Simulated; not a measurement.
# Zr2CO2 MXene, 4 layers: a series in slide in units of a1 + 2 a2

How does the energy change as layers slide over each other?

Computed with an electronic-structure code: Kohn-Sham DFT, PBE+D4, PAW (set soft_2). Every run is a single point, with the atoms held where the recipe put them (cutoff of the plane-wave runs 420 eV, fixed occupations).

First member: 4 layers of Zr2CO2 MXene (a = 3.31 Å), 2 x 2 cells, biaxial strain +2 %, every second layer slid by 0.000 of a1 + 2 a2; facing planes 2.84, 2.72, 2.82 Å apart; 14 Å of vacuum.

Last member: 4 layers of Zr2CO2 MXene (a = 3.31 Å), 2 x 2 cells, biaxial strain +2 %, every second layer slid by 0.833 of a1 + 2 a2; facing planes 2.84, 2.72, 2.82 Å apart; 14 Å of vacuum.

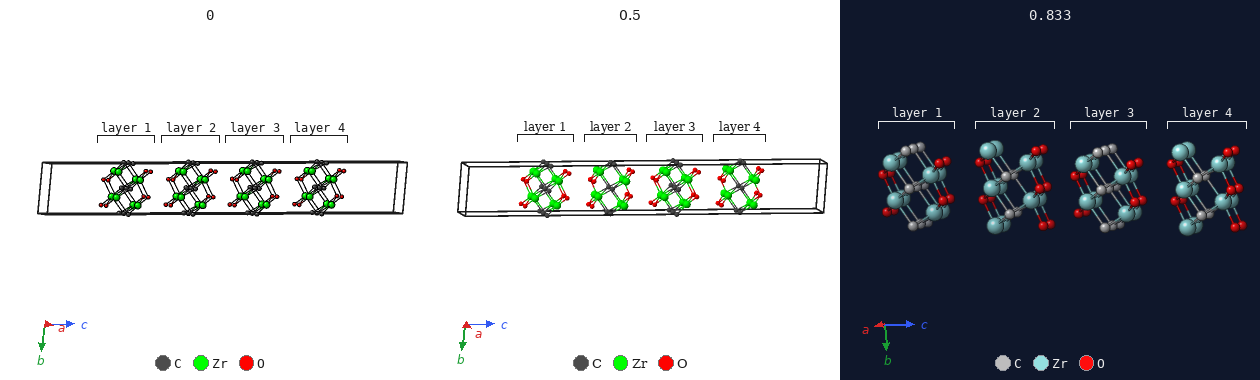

Three members of the series, labelled by slide in units of a1 + 2 a2. Some periodic images of atoms are drawn too.

The members:

| slide in units of a1 + 2 a2 | reduced formula | atoms | valence electrons | k-mesh | basis |
| --- | --- | --- | --- | --- | --- |
| 0 | Zr2CO2 | 80 | 640 | 2×2×1 | plane waves |
| 0.1667 | Zr2CO2 | 80 | 640 | 2×2×1 | plane waves |
| 0.3333 | Zr2CO2 | 80 | 640 | 2×2×1 | plane waves |
| 0.5 | Zr2CO2 | 80 | 640 | 2×2×1 | plane waves |
| 0.6667 | Zr2CO2 | 80 | 640 | 2×2×1 | plane waves |
| 0.8333 | Zr2CO2 | 80 | 640 | 2×2×1 | plane waves |

The input of the first member, without its atom lines; other members have their own cell and atoms, and may differ in mesh, basis and outputs:

```yaml
crystal:
  lattice:
    - [6.7524, 0.0, 0.0]
    - [-3.3762, 5.84775, 0.0]
    - [0.0, 0.0, 40.78]
  atoms:
    [... 80 lines ...]
kpoints:
  mp_grid: { grid: [2, 2, 1] }
hamiltonian:
  xc: pbe
  dispersion: d4
scf:
  occupations: { method: fixed }
output:
  forces: true
  populations: true
  dos:
    method: { smearing: { sigma: 0.1 } }
    de: 0.1
    projected:
      site_lists:
        C: [C]
        O: [O]
        Zr: [Zr]
        layer_1: [0, 1, 2, 3, 4, 5, 6, 7, 8, 9, 10, 11, 12, 13, 14, 15, 16, 17, 18, 19]
        layer_2: [20, 21, 22, 23, 24, 25, 26, 27, 28, 29, 30, 31, 32, 33, 34, 35, 36, 37, 38, 39]
        layer_3: [40, 41, 42, 43, 44, 45, 46, 47, 48, 49, 50, 51, 52, 53, 54, 55, 56, 57, 58, 59]
        layer_4: [60, 61, 62, 63, 64, 65, 66, 67, 68, 69, 70, 71, 72, 73, 74, 75, 76, 77, 78, 79]
  eigenvalues: true
  write_density: true
  write_potential: true
  volumetric_format: npy
```

Predict the trends along the series.

Results; charges are mean Löwdin charges in e:

| slide in units of a1 + 2 a2 | energy less the first member's (meV/atom) | r.m.s. force (eV/Å) | gap (eV) | q(Zr) | q(O) | q(C) |
| --- | --- | --- | --- | --- | --- | --- |
| 0 | 0.0 | 0.432 | 0.745 | +1.20 | -0.65 | -0.93 |
| 0.1667 | 9.0 | 0.422 | 0.802 | +1.20 | -0.65 | -0.92 |
| 0.3333 | 17.0 | 0.417 | 0.816 | +1.19 | -0.65 | -0.92 |
| 0.5 | 14.1 | 0.418 | 0.839 | +1.19 | -0.65 | -0.92 |
| 0.6667 | 14.7 | 0.416 | 0.844 | +1.19 | -0.65 | -0.92 |
| 0.8333 | 8.3 | 0.422 | 0.801 | +1.20 | -0.65 | -0.92 |

The gap is that between the highest filled and lowest empty Kohn-Sham level on the run's k-points; surface or edge levels can set it, and semilocal functionals tend to put gaps under measured ones. The projection misses up to 0.033 e an atom, so the charges add up to more than the cell's charge.

Bonds in each cell, which the recipe sets and DFT didn't move; cutoffs follow each cell's own g(r) within set bounds (mean length in Å, and neighbours of the second kind about the first):

| slide in units of a1 + 2 a2 | O-Zr length | O-Zr count | C-Zr length | C-Zr count |
| --- | --- | --- | --- | --- |
| 0 | 2.160 | 3.00 | 2.382 | 6.00 |
| 0.1667 | 2.160 | 3.00 | 2.382 | 6.00 |
| 0.3333 | 2.160 | 3.00 | 2.382 | 6.00 |
| 0.5 | 2.160 | 3.00 | 2.382 | 6.00 |
| 0.6667 | 2.160 | 3.00 | 2.382 | 6.00 |
| 0.8333 | 2.160 | 3.00 | 2.382 | 6.00 |

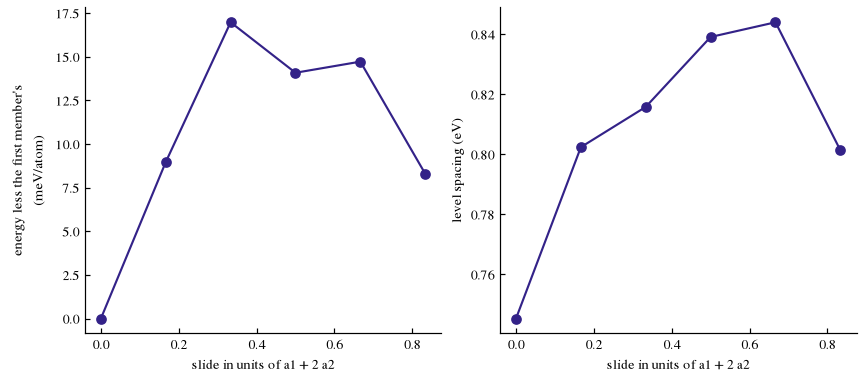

Results against slide in units of a1 + 2 a2.

Cost on 8 threads of Arm Neoverse V1, shared host:

| slide in units of a1 + 2 a2 | atoms | basis | k-mesh | SCF cycles | time | host memory (GiB) |
| --- | --- | --- | --- | --- | --- | --- |
| 0 | 80 | plane waves | 2×2×1 | 12 | 95 s | 11 |
| 0.1667 | 80 | plane waves | 2×2×1 | 12 | 91 s | 11 |
| 0.3333 | 80 | plane waves | 2×2×1 | 12 | 89 s | 11 |
| 0.5 | 80 | plane waves | 2×2×1 | 12 | 90 s | 11 |
| 0.6667 | 80 | plane waves | 2×2×1 | 12 | 84 s | 11 |
| 0.8333 | 80 | plane waves | 2×2×1 | 12 | 84 s | 11 |

Times include the outputs that each run asked for, on hosts shared with other jobs.

What the series shows: The energy along this periodic path is lowest at 0 and highest at 0.333, 17.0 meV/atom apart. The layers are rigid and their gaps are held, which tends to overstate such barriers. The gap lies between 0.745 and 0.844 eV; the mesh is coarse and needn't hold the band edges.

[Logs are printed without paths, hosts, clocks, repeated set-up lines and the standing remarks that a program may print on its own settings, such as how far it seeks lower states.]

[Hosts, paths, dates, database ids (printed as entryN), source tags and the programs' standing remarks are cut or masked in the printed files.]
